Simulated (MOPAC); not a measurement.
**PM6-D3 run of BICl2 (dichloroiodoborane)**

What is the adiabatic ionisation energy of BICl2 (dichloroiodoborane) at PM6-D3? 

The calculation is run with MOPAC 23.2.5.

1 further run of the same task is left out (set aside as unsound or not needed).

### Step 1. Starting point

BICl2: 4 atoms, total charge 0, spin state singlet. SMILES: `ClB(Cl)I`. All atoms were displaced at random from a relaxed shape. The run starts from this shape.

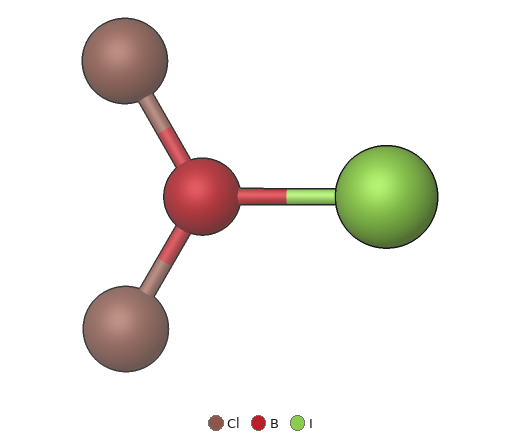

Viewed from a chosen angle; chlorine brown, boron red, iodine green.

### Step 2. A geometry optimisation at PM6-D3

File run.mop:

```
CYCLES=300 DISP GRADIENTS MULLIK GNORM=0.02 PM6-D3 THREADS=1 AUX(PRECISION=6)


Cl    -0.470182 1    -1.727017 1     0.091037 1
B      0.026806 1    -0.070835 1     0.057368 1
Cl     0.810880 1     0.611130 1     1.466586 1
I     -0.309652 1     1.127274 1    -1.645808 1
```

The run is started by

```sh
$ mopac run.mop
```

run.out:

```text
MOPAC v23.2.5
PM6-D3 CALCULATION RESULTS
[...]
 *  GNORM      - EXIT WHEN GRADIENT NORM DROPS BELOW 0.020
[...]
           Empirical Formula: Cl2 B I  =     4 atoms
      MOLECULAR POINT GROUP   :   C2v
[...]
 CYCLE:     1 TIME:   0.012 TIME LEFT:  2.00D  GRAD.:    28.778 HEAT: -50.44007
[...]
 CYCLE:    12 TIME:   0.004 TIME LEFT:  2.00D  GRAD.:     0.020 HEAT: -51.31073
[...]
     SCF FIELD WAS ACHIEVED
[...]
                              SUM =        -51.31073 KCAL/MOL = FINAL HEAT OF FORMATION
          TOTAL ENERGY            =       -815.17750 EV
          ELECTRONIC ENERGY       =      -1786.75907 EV
          CORE-CORE REPULSION     =        971.58158 EV
          COSMO AREA              =        129.39 SQUARE ANGSTROMS
          COSMO VOLUME            =        120.17 CUBIC ANGSTROMS
          GRADIENT NORM           =          0.01966          =       0.00983 PER ATOM
          IONIZATION POTENTIAL    =         10.197887 EV
          HOMO LUMO ENERGIES (EV) =        -10.198 -2.566
          NO. OF FILLED LEVELS    =         12
          MOLECULAR WEIGHT        =        208.6205         POINT GROUP:  C2v
[...]
                             CARTESIAN COORDINATES
   1   Cl       -0.448782438    -1.727031046     0.141713807
   2    B        0.029133206    -0.064403607     0.065731778
   3   Cl        0.802539835     0.557771271     1.484634775
   4    I       -0.317233793     1.153607239    -1.684574116
           Empirical Formula: Cl2 B I  =     4 atoms
      MOLECULAR POINT GROUP   :   C2v
[...]
              NET ATOMIC CHARGES AND DIPOLE CONTRIBUTIONS
  ATOM NO.   TYPE          CHARGE      No. of ELECS.   s-Pop       p-Pop       d-Pop
    1         Cl          -0.066439        7.0664     1.99138     5.07195     0.00312
    2          B           0.277426        2.7226     1.01331     1.70927
    3         Cl          -0.066429        7.0664     1.99138     5.07194     0.00312
    4          I          -0.144559        7.1446     1.96434     5.17759     0.00263
 DIPOLE           X         Y         Z       TOTAL
 POINT-CHG.     0.146    -0.514     0.738     0.911
 HYBRID        -0.049     0.171    -0.245     0.303
 SUM            0.098    -0.343     0.493     0.608
[...]
 * JOB ENDED NORMALLY *
[...]
```

Run time: 0.1 s. Hardware: 1 thread of AMD EPYC 7R13 (Zen 3), shared host.

Step by step:

| step | energy from the first frame kept (eV) | largest force (eV/Å) |
| --- | --- | --- |
| 0 | 0.0000 | 0.8013 |
| 1 | -0.0175 | 0.6312 |
| 2 | -0.0309 | 0.3090 |
| 3 | -0.0356 | 0.2213 |
| 4 | -0.0375 | 0.0458 |
| 5 | -0.0377 | 0.0234 |
| 6 | -0.0377 | 0.0189 |
| 7 | -0.0377 | 0.0093 |
| 8 | -0.0378 | 0.0027 |
| 9 | -0.0378 | 0.0013 |
| 10 | -0.0378 | 0.0007 |
| 11 | -0.0378 | 0.0005 |

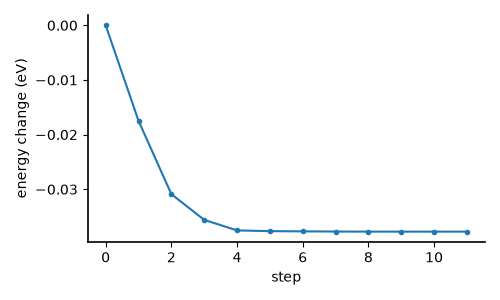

Energy along the run.

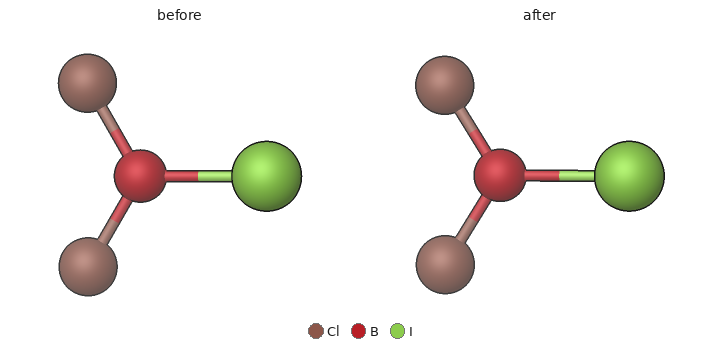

Before and after, at one scale.

After the run. Bond lengths: Cl1–B2 1.732 Å, B2–Cl3 1.732 Å, B2–I4 2.160 Å. Angles: Cl1–B2–Cl3 115.6°, Cl1–B2–I4 122.2°, Cl3–B2–I4 122.2°.

### Step 3. The doublet cation: a structure relaxation at PM6-D3

File bcl2i.mop:

```
DOUBLET UHF CYCLES=300 CHARGE=1 GNORM=0.05 DISP PM6-D3 AUX(PRECISION=6) THREADS=1
BCl2I optimise

Cl    -0.448782 1    -1.727031 1     0.141714 1
B      0.029133 1    -0.064404 1     0.065732 1
Cl     0.802540 1     0.557771 1     1.484635 1
I     -0.317234 1     1.153607 1    -1.684574 1
```

The run is started by

```sh
$ mopac bcl2i.mop
```

bcl2i.out:

```text
MOPAC v23.2.5
PM6-D3 CALCULATION RESULTS
[...]
 *  GNORM      - EXIT WHEN GRADIENT NORM DROPS BELOW 0.050
[...]
           Empirical Formula: Cl2 B I  =     4 atoms
      MOLECULAR POINT GROUP   :   C2v
[...]
 CYCLE:     1 TIME:   0.016 TIME LEFT:  2.00D  GRAD.:    78.929 HEAT:  169.5210
[...]
 CYCLE:    21 TIME:   0.004 TIME LEFT:  2.00D  GRAD.:     0.038 HEAT:  163.2865
[...]
     SCF FIELD WAS ACHIEVED
[...]
                              SUM =        163.28649 KCAL/MOL = FINAL HEAT OF FORMATION
          TOTAL ENERGY            =       -805.87061 EV
          ELECTRONIC ENERGY       =      -1773.41485 EV
          CORE-CORE REPULSION     =        967.54424 EV
          COSMO AREA              =        130.38 SQUARE ANGSTROMS
          COSMO VOLUME            =        121.23 CUBIC ANGSTROMS
          GRADIENT NORM           =          0.03759          =       0.01879 PER ATOM
          IONIZATION POTENTIAL    =         15.374126 EV
          ALPHA SOMO LUMO (EV)    =        -16.053 -7.522
          BETA  SOMO LUMO (EV)    =        -15.374 -8.316
          NO. OF ALPHA ELECTRONS  =         12
          NO. OF BETA  ELECTRONS  =         11
          MOLECULAR WEIGHT        =        208.6205         POINT GROUP:  C2v
[...]
                             CARTESIAN COORDINATES
   1   Cl       -0.492380259    -1.742224649     0.049689833
   2    B        0.063340574    -0.183278320     0.239156830
   3   Cl        0.822286897     0.653585933     1.462987259
   4    I       -0.314611124     1.145689073    -1.675108192
           Empirical Formula: Cl2 B I  =     4 atoms
      MOLECULAR POINT GROUP   :   C2v
[...]
              NET ATOMIC CHARGES AND DIPOLE CONTRIBUTIONS
  ATOM NO.   TYPE          CHARGE      No. of ELECS.   s-Pop       p-Pop       d-Pop
    1         Cl           0.164295        6.8357     1.99146     4.84076     0.00349
    2          B           0.328172        2.6718     1.01405     1.65778
    3         Cl           0.164978        6.8350     1.99145     4.84009     0.00348
    4          I           0.342555        6.6574     1.97630     4.67821     0.00293
 DIPOLE           X         Y         Z       TOTAL
 POINT-CHG.     0.479    -1.674     2.419     2.981
 HYBRID        -0.109     0.383    -0.551     0.680
 SUM            0.371    -1.291     1.868     2.301
[...]
                    (S**2)  =    0.776160
[...]
 * JOB ENDED NORMALLY *
[...]
```

Run time: 0.22 s. Hardware: 1 thread of AMD EPYC 7R13 (Zen 3), shared host.

Step by step:

| step | energy from the first frame kept (eV) | largest force (eV/Å) |
| --- | --- | --- |
| 0 | 0.0000 | 2.8575 |
| 1 | -0.0389 | 3.8931 |
| 2 | -0.1385 | 2.9912 |
| 3 | -0.1737 | 1.6893 |
| 4 | -0.2570 | 0.3578 |
| 5 | -0.2645 | 0.1491 |
| 6 | -0.2678 | 0.1469 |
| 7 | -0.2696 | 0.0489 |
| 8 | -0.2700 | 0.0450 |
| 9 | -0.2701 | 0.0372 |
| 10 | -0.2697 | 0.0597 |
| 11 | -0.2703 | 0.0156 |
| 12 | -0.2703 | 0.0081 |
| 13 | -0.2703 | 0.0072 |
| 14 | -0.2703 | 0.0042 |
| 15 | -0.2703 | 0.0020 |
| 16 | -0.2703 | 0.0020 |
| 17 | -0.2703 | 0.0137 |
| 18 | -0.2703 | 0.0099 |
| 19 | -0.2704 | 0.0022 |
| 20 | -0.2704 | 0.0011 |

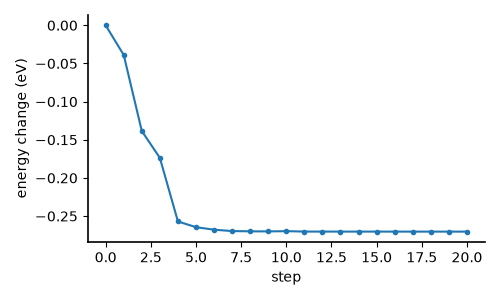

Energy along the run.

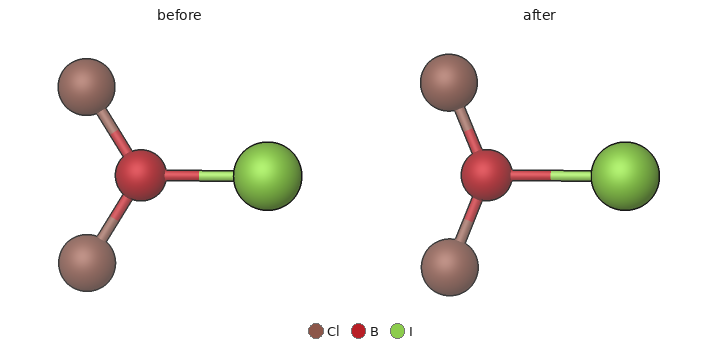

Before and after, at one scale.

After the run. Bond lengths: Cl1–B2 1.666 Å, B2–Cl3 1.666 Å, B2–I4 2.361 Å. Angles: Cl1–B2–Cl3 134.9°, Cl1–B2–I4 112.4°, Cl3–B2–I4 112.7°.

### Step 4. Results

Level: PM6-D3.

```
                                                               quantity           value
                                 run 1, PM6-D3: total energy at the end    -29.95722 Eh
                                           run 1, PM6-D3: dipole moment          0.61 D
                                             run 1, PM6-D3: HOMO energy       -10.20 eV
                                             run 1, PM6-D3: LUMO energy        -2.57 eV
                                           run 1, PM6-D3: HOMO–LUMO gap         7.63 eV
                                       run 1, PM6-D3: dispersion energy    -3.57 kJ/mol
                                       run 1, PM6-D3: heat of formation  -51.3 kcal/mol
                                doublet cation: total energy at the end    -29.61520 Eh
                             doublet cation: HOMO energy (over α and β)       -15.37 eV
                             doublet cation: LUMO energy (over α and β)        -8.32 eV
                                      doublet cation: dispersion energy    -3.67 kJ/mol
                                      doublet cation: heat of formation  163.3 kcal/mol
                                                   doublet cation: ⟨S²⟩           0.776
adiabatic ionisation energy (to the doublet cation, no zero-point term)        9.306 eV
```

What this shows: The adiabatic ionisation energy (to the doublet cation, no zero-point term) is 9.31 eV (215 kcal/mol). The optimisation (run 1, PM6-D3) took 11 steps and changed the energy by -0.038 eV. The optimisation (doublet cation) took 20 steps and changed the energy by -0.270 eV.
